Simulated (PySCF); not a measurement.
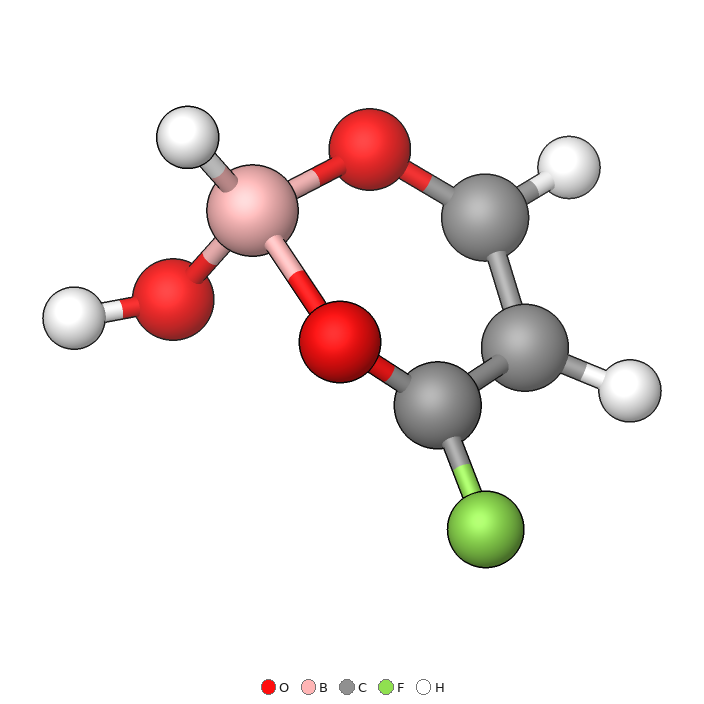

Geometry: a frame of a GFN2-xTB molecular-dynamics simulation, not a minimum. Method: PBE0/pcSseg-1, gas phase (PySCF 2.14.0).

Give the HOMO energy (Kohn–Sham orbital) at this level.

Answer. −7.83 eV.

What is the LUMO energy (Kohn–Sham orbital)?

Answer. −2.08 eV.

Estimate the dipole moment.

Answer. 1.53 D.

Timing: the PBE0/pcSseg-1 NMR shielding run behind this (12 atoms in its input) took 28 s on one thread (processor not recorded).
